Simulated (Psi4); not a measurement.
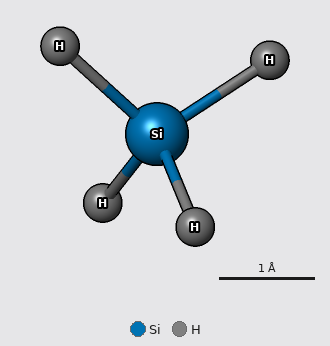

*The structure as given in the input (ball-and-stick view, seen at a tilt).*

Bond lengths as drawn: H–Si 1.48 to 1.49 Å.

**SiH$_{4}$: geometry relaxation (part 1 of 2)**

The run: geometry relaxation of SiH$_{4}$. Method and program: r2SCAN-3c/def2-mTZVPP, RKS (Psi4 1.11).

The geometry comes from this level: MMFF94 from SMILES.

Output:
```
gradient() will perform analytic gradient computation.

   => Loading Basis Set <=

    Name: DEF2-MTZVPP
    Role: ORBITAL
    Keyword: BASIS

   => R2SCAN3C: Empirical Dispersion <=

        a1 =       0.420000
        a2 =       5.650000
       alp =      16.000000
        s6 =       1.000000
        s8 =       0.000000
        s9 =       2.000000
        ga =       2.000000
        gc =       1.000000
        wf =       6.000000

         ---------------------------------------------------------
                                   SCF
                              RKS Reference
                        1 Threads,   1525 MiB Core
         ---------------------------------------------------------

  ==> Geometry <==

    Molecular point group: c1
    Full point group: C1

    Geometry (in Angstrom), charge = 0, multiplicity = 1:

       Center              X                  Y                   Z               Mass
    ------------   -----------------  -----------------  -----------------  -----------------
         SI           0.000000000000    -0.000000314864     0.000000125946    27.976926534650
         H           -0.338115000000    -0.970121314864    -1.072272874054     1.007825032230
         H           -0.682772000000     1.291316685136    -0.267481874054     1.007825032230
         H            1.469269000000     0.213624685136     0.028966125946     1.007825032230
         H           -0.448382000000    -0.534811314864     1.310785125946     1.007825032230

  Running in c1 symmetry.

  Rotational constants: A =      2.84440  B =      2.84439  C =      2.84438 [cm^-1]
  Rotational constants: A =  85272.96706  B =  85272.80227  C =  85272.50164 [MHz]
  Nuclear repulsion =   21.264808669554736

  Charge       = 0
  Multiplicity = 1
  Electrons    = 18
  Nalpha       = 9
  Nbeta        = 9

  ==> Algorithm <==

  SCF Algorithm Type is DF.
  DIIS enabled.
  MOM disabled.
  Fractional occupation disabled.
  Guess Type is SAD.
  Energy threshold   = 1.00e-08
  Density threshold  = 1.00e-08
  Integral threshold = 1.00e-12

  ==> Primary Basis <==

  Basis Set: DEF2-MTZVPP
    Blend: DEF2-MTZVPP
    Number of shells: 23
    Number of basis functions: 47
    Number of Cartesian functions: 49
    Spherical Harmonics?: true
    Max angular momentum: 2

  ==> DFT Potential <==

   => LibXC <=

    Version 7.1.2

   => Composite Functional: R2SCAN3C <=

    Deriv               =              1
    GGA                 =           TRUE
    Meta                =           TRUE

    Exchange Hybrid     =          FALSE
    MP2 Hybrid          =          FALSE

   => Exchange Functionals <=

    1.0000   XC_MGGA_X_R2SCAN

   => Correlation Functionals <=

    1.0000   XC_MGGA_C_R2SCAN

   => LibXC Density Thresholds  <==

    XC_MGGA_C_R2SCAN:  1.00E-15
    XC_MGGA_X_R2SCAN:  1.00E-11

   => Molecular Quadrature <=

    Radial Scheme          =       TREUTLER
    Pruning Scheme         =           NONE
    Nuclear Scheme         =       TREUTLER

    Blocking Scheme        =         OCTREE
    BS radius alpha        =              1
    Pruning alpha          =              1
    Radial Points          =             75
    Spherical Points       =            302
    Total Points           =         109526
    Total Blocks           =            874
    Max Points             =            255
    Max Functions          =             47
    Weights Tolerance      =       1.00E-15

   => Loading Basis Set <=

    Name: (DEF2-MTZVPP AUX)
    Role: JKFIT
    Keyword: DF_BASIS_SCF

  ==> Integral Setup <==

  DFHelper Memory: AOs need 0.004 GiB; user supplied 0.768 GiB.
  SCF_SUBTYPE=INCORE selected. In-core MEM_DF algorithm will be used.
  Using in-core AOs.

  ==> MemDFJK: Density-Fitted J/K Matrices <==

    J tasked:                   Yes
    K tasked:                    No
    wK tasked:                   No
    Memory [MiB]:               786
    Algorithm:                 Core
    Schwarz Cutoff:           1E-12
    Mask sparsity (%):       0.0000
    Fitting Condition:        1E-10

   => Auxiliary Basis Set <=

  Basis Set: (DEF2-MTZVPP AUX)
    Blend: DEF2-UNIVERSAL-JKFIT
    Number of shells: 62
    Number of basis functions: 200
    Number of Cartesian functions: 235
    Spherical Harmonics?: true
    Max angular momentum: 4

  Cached 100.0% of DFT collocation blocks in 0.349 [GiB].

  Minimum eigenvalue in the overlap matrix is 2.4666825164E-02.
  Reciprocal condition number of the overlap matrix is 6.5115463111E-03.
    Using symmetric orthogonalization.

  ==> Pre-Iterations <==

  SCF Guess: Superposition of Atomic Densities via on-the-fly atomic UHF (no occupation information).

   -------------------------
    Irrep   Nso     Nmo
   -------------------------
     A         47      47
   -------------------------
    Total      47      47
   -------------------------

  ==> Iterations <==

                           Total Energy        Delta E     RMS |[F,P]|

   @DF-RKS iter SAD:  -291.44210415122916   -2.91442e+02   0.00000e+00
   @DF-RKS iter   1:  -291.80570565439530   -3.63602e-01   5.62491e-03 ADIIS/DIIS
   @DF-RKS iter   2:  -291.82625288604419   -2.05472e-02   4.09397e-03 ADIIS/DIIS
   @DF-RKS iter   3:  -291.84696456694553   -2.07117e-02   2.35922e-04 ADIIS/DIIS
   @DF-RKS iter   4:  -291.84704755820798   -8.29913e-05   1.35889e-05 DIIS
   @DF-RKS iter   5:  -291.84704783194661   -2.73739e-07   5.01566e-07 DIIS
   @DF-RKS iter   6:  -291.84704783224663   -3.00020e-10   4.96074e-08 DIIS
   @DF-RKS iter   7:  -291.84704783225021   -3.58114e-12   5.38914e-09 DIIS
  Energy and wave function converged.

  ==> Post-Iterations <==

   Electrons on quadrature grid:
      Ntotal   =   17.9999988930 ; deviation = -1.107e-06

    Orbital Energies [Eh]
    ---------------------

    Doubly Occupied:

       1A    -65.837426     2A     -5.201741     3A     -3.543313
       4A     -3.543313     5A     -3.543312     6A     -0.512301
       7A     -0.324861     8A     -0.324858     9A     -0.324854

    Virtual:

      10A      0.045212    11A      0.045223    12A      0.045225
      13A      0.121433    14A      0.191776    15A      0.191776
      16A      0.191782    17A      0.215162    18A      0.215168
      19A      0.266529    20A      0.474697    21A      0.474698
      22A      0.474703    23A      1.034707    24A      1.034723
      25A      1.034725    26A      1.042605    27A      1.242625
      28A      1.242626    29A      1.314755    30A      1.314760
      31A      1.314768    32A      1.407283    33A      1.407293
      34A      1.407295    35A      1.773236    36A      1.773239
      37A      1.773252    38A      2.044782    39A      2.044789
      40A      2.044801    41A      2.221612    42A      2.221622
      43A      2.344414    44A      2.645716    45A      2.645719
      46A      2.645720    47A      9.369834

    Final Occupation by Irrep:
              A
    DOCC [     9 ]
    NA   [     9 ]
    NB   [     9 ]

  @DF-RKS Final Energy:  -291.84704783225021

   => Energetics <=

    Nuclear Repulsion Energy =             21.2648086695547356
    One-Electron Energy =                -445.6598705344493965
    Two-Electron Energy =                 154.8763540539080168
    DFT Exchange-Correlation Energy =     -22.3301515085051570
    Empirical Dispersion Energy =           0.0018114872415887
    VV10 Nonlocal Energy =                  0.0000000000000000
    Total Energy =                       -291.8470478322502117

Computation Completed

Properties will be evaluated at   0.000000,   0.000000,   0.000000 [a0]

Properties computed using the SCF density matrix

 Multipole Moments:

 ------------------------------------------------------------------------------------
     Multipole            Electronic (a.u.)      Nuclear  (a.u.)        Total (a.u.)
 ------------------------------------------------------------------------------------

 L = 1.  Multiply by 2.5417464519 to convert [e a0] to [Debye]
 Dipole X            :          0.0000107            0.0000000            0.0000107
 Dipole Y            :         -0.0000135            0.0000082           -0.0000054
 Dipole Z            :          0.0000077           -0.0000033            0.0000044
 Magnitude           :                                                    0.0000127

 ------------------------------------------------------------------------------------

	total time  =          4 seconds =       0.07 minutes

         ------------------------------------------------------------
                                   SCF GRAD
         ------------------------------------------------------------

  ==> Geometry <==

    Molecular point group: c1
    Full point group: C1

    Geometry (in Angstrom), charge = 0, multiplicity = 1:

       Center              X                  Y                   Z               Mass
    ------------   -----------------  -----------------  -----------------  -----------------
         SI           0.000000000000    -0.000000314864     0.000000125946    27.976926534650
         H           -0.338115000000    -0.970121314864    -1.072272874054     1.007825032230
         H           -0.682772000000     1.291316685136    -0.267481874054     1.007825032230
         H            1.469269000000     0.213624685136     0.028966125946     1.007825032230
         H           -0.448382000000    -0.534811314864     1.310785125946     1.007825032230

  Nuclear repulsion =   21.264808669554736

  ==> Basis Set <==

  Basis Set: DEF2-MTZVPP
    Blend: DEF2-MTZVPP
    Number of shells: 23
    Number of basis functions: 47
    Number of Cartesian functions: 49
    Spherical Harmonics?: true
    Max angular momentum: 2

  ==> DFJKGrad: Density-Fitted SCF Gradients <==

    Gradient:                    1
    J tasked:                  Yes
    K tasked:                   No
    wK tasked:                  No
    Integrals threads:           1
    Memory [MiB]:             1144
    Schwarz Cutoff:          1E-12
    Fitting Condition:       1E-10

   => Auxiliary Basis Set <=

  Basis Set: (DEF2-MTZVPP AUX)
    Blend: DEF2-UNIVERSAL-JKFIT
    Number of shells: 62
    Number of basis functions: 200
    Number of Cartesian functions: 235
    Spherical Harmonics?: true
    Max angular momentum: 4

  ==> DFT Potential <==

   => LibXC <=

    Version 7.1.2

   => Composite Functional: R2SCAN3C <=

    Deriv               =              1
    GGA                 =           TRUE
    Meta                =           TRUE

    Exchange Hybrid     =          FALSE
    MP2 Hybrid          =          FALSE

   => Exchange Functionals <=

    1.0000   XC_MGGA_X_R2SCAN

   => Correlation Functionals <=

    1.0000   XC_MGGA_C_R2SCAN

   => LibXC Density Thresholds  <==

    XC_MGGA_C_R2SCAN:  1.00E-15
    XC_MGGA_X_R2SCAN:  1.00E-11

   => Molecular Quadrature <=

    Radial Scheme          =       TREUTLER
    Pruning Scheme         =           NONE
    Nuclear Scheme         =       TREUTLER

    Blocking Scheme        =         OCTREE
    BS radius alpha        =              1
    Pruning alpha          =              1
    Radial Points          =             75
    Spherical Points       =            302
    Total Points           =         109526
    Total Blocks           =            874
    Max Points             =            255
    Max Functions          =             47
    Weights Tolerance      =       1.00E-15

  -Total Gradient:
     Atom            X                  Y                   Z
    ------   -----------------  -----------------  -----------------
       1        0.000005418402    -0.000000110106    -0.000004719320
       2       -0.000161295632    -0.000481278258    -0.000539563571
       3       -0.000343711488     0.000646517064    -0.000134423120
       4        0.000731664592     0.000105938477     0.000006997115
       5       -0.000227939709    -0.000261203183     0.000661177930

	total time  =          1 seconds =       0.02 minutes

    			-----------------------------------------

    			 OPTKING 3.0: for geometry optimizations

    			        with contributions from

    			-----------------------------------------

	                            ===> Fragment 1 <==

	 Z (Atomic Numbers)          Masses                          Geom
	      14.000000            27.976927          0.00000000 -0.00000060  0.00000024
	       1.000000             1.007825         -0.63894475 -1.83326359 -2.02630206
	       1.000000             1.007825         -1.29025209  2.44023488 -0.50546749
	       1.000000             1.007825          2.77651601  0.40369215  0.05473804
	       1.000000             1.007825         -0.84731918 -1.01064691  2.47702490

	 - Coordinate -           - BOHR/RAD -       - ANG/DEG -
	 R(1,2)           =         2.806244           1.485000
	 R(1,3)           =         2.806243           1.485000
	 R(1,4)           =         2.806244           1.485000
	 R(1,5)           =         2.806244           1.485001
	 B(2,1,3)         =         1.910628         109.470934
	 B(2,1,4)         =         1.910637         109.471444
	 B(2,1,5)         =         1.910637         109.471438
	 B(3,1,4)         =         1.910629         109.470974
	 B(3,1,5)         =         1.910635         109.471336
	 B(4,1,5)         =         1.910633         109.471197
	 O(2,1,3,4)       =         0.955320          54.735796
	 O(2,1,3,5)       =        -0.955317         -54.735621
	 O(2,1,4,5)       =         0.955309          54.735181
	 O(3,1,2,4)       =        -0.955324         -54.736032
	 O(3,1,2,5)       =         0.955318          54.735672
	 O(3,1,4,5)       =        -0.955319         -54.735753
	 O(4,1,2,3)       =         0.955320          54.735777
	 O(4,1,2,5)       =        -0.955311         -54.735301
	 O(4,1,3,5)       =         0.955320          54.735823
	 O(5,1,2,3)       =        -0.955313         -54.735420
	 O(5,1,2,4)       =         0.955311          54.735305
	 O(5,1,3,4)       =        -0.955317         -54.735642

	        --- Internal Coordinate Step in ANG or DEG, aJ/ANG or AJ/DEG ---
	-------------------------------------------------------------------------------
	           Coordinate      Previous         Force          Change          New
	           ----------      --------        ------          ------        ------
	               R(1,2)       1.48500       -0.00610       -0.00223       1.48277
	               R(1,3)       1.48500       -0.00612       -0.00224       1.48276
	               R(1,4)       1.48500       -0.00608       -0.00223       1.48277
	               R(1,5)       1.48500       -0.00617       -0.00226       1.48274
	             B(2,1,3)     109.47093       -0.00000       -0.00059     109.47034
	             B(2,1,4)     109.47144        0.00000        0.00364     109.47509
	             B(2,1,5)     109.47144       -0.00000       -0.00292     109.46852
	             B(3,1,4)     109.47097       -0.00000       -0.00154     109.46943
	             B(3,1,5)     109.47134        0.00000        0.00303     109.47437
	             B(4,1,5)     109.47120       -0.00000       -0.00163     109.46957
	           O(2,1,3,4)      54.73580       -0.00000       -0.00228      54.73351
	           O(2,1,3,5)     -54.73562       -0.00000       -0.00199     -54.73761
	           O(2,1,4,5)      54.73518       -0.00000        0.00009      54.73527
	           O(3,1,2,4)     -54.73603       -0.00000       -0.00031     -54.73634
	           O(3,1,2,5)      54.73567       -0.00000       -0.00098      54.73469
	           O(3,1,4,5)     -54.73575        0.00000        0.00068     -54.73508
	           O(4,1,2,3)      54.73578       -0.00000       -0.00181      54.73397
	           O(4,1,2,5)     -54.73530        0.00000        0.00056     -54.73474
	           O(4,1,3,5)      54.73582        0.00000        0.00165      54.73748
	           O(5,1,2,3)     -54.73542        0.00000       -0.00018     -54.73560
	           O(5,1,2,4)      54.73530        0.00000        0.00272      54.73803
	           O(5,1,3,4)     -54.73564        0.00000        0.00063     -54.73501
	-------------------------------------------------------------------------------

	                                 ==> Convergence Check <==

	Measures of convergence in internal coordinates in au.

	Criteria marked as inactive (o), active & met (*), and active & unmet ( ).

	----------------------------------------------------------------------------------------------~
	   Step    Total Energy     Delta E     Max Force     RMS Force      Max Disp      RMS Disp   ~
	----------------------------------------------------------------------------------------------~
	  Convergence Criteria     1.00e-06 *    3.00e-04 *             o    1.20e-03 *             o~
	----------------------------------------------------------------------------------------------~
	     1    -291.84704783   -2.92e+02      7.49e-04      3.17e-04 o    4.27e-03      1.81e-03 o  ~
	----------------------------------------------------------------------------------------------

Next Geometry in Ang
	Fragment 1 (Ang)

	   Si  -0.0000018510   0.0000034412  -0.0000013373
	    H  -0.3376526965  -0.9686704468  -1.0706352539
	    H  -0.6817236078   1.2893774916  -0.2671042232
	    H   1.4670591008   0.2133337565   0.0289595430
	    H  -0.4476809456  -0.5340358168   1.3087779011

    Structure for next step:
    Molecular point group: c1
    Full point group: C1

    Geometry (in Angstrom), charge = 0, multiplicity = 1:

    SI          -0.000000291405     0.000000276465    -0.000000104419
    H           -0.337651136896    -0.968673611591    -1.070634020974
    H           -0.681722048207     1.289374326849    -0.267102990301
    H            1.467060660410     0.213330591737     0.028960775926
    H           -0.447679386001    -0.534038981585     1.308779133979

gradient() will perform analytic gradient computation.

   => Loading Basis Set <=

    Name: DEF2-MTZVPP
    Role: ORBITAL
    Keyword: BASIS
```

Cost: the Psi4 run behind this (5 atoms in its input) took 8.1 s of wall time on one thread of Intel Xeon 6975P-C (Granite Rapids). The host was shared with other jobs, which can slow a run.
